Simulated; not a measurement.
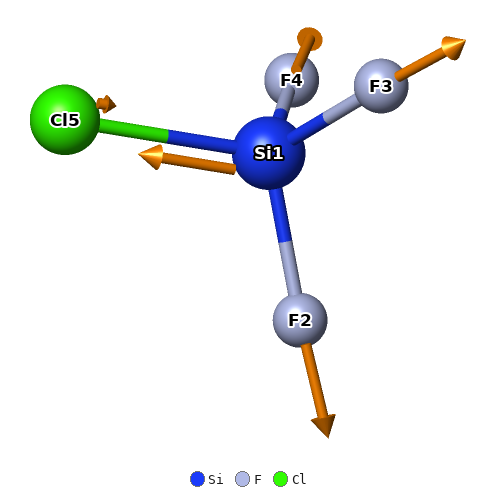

The arrows show one normal mode. Harmonic vibrations computed with RKS PBE0-D4/def2-TZVP at a stationary point of the same level.

Q: Describe the motion.

A: Mostly in-phase stretching of 3 F–Si bonds.

Q: Estimate its harmonic wavenumber.

A: 882 cm⁻¹; it is mode 7 of 9 counted from the lowest.

Time and hardware: the PBE0-D4/def2-TZVP vibrational analysis behind this (5 atoms in its input) took 12 s of wall time on 8 threads of Arm Neoverse V2. The host was shared with other jobs. The program was a development build.
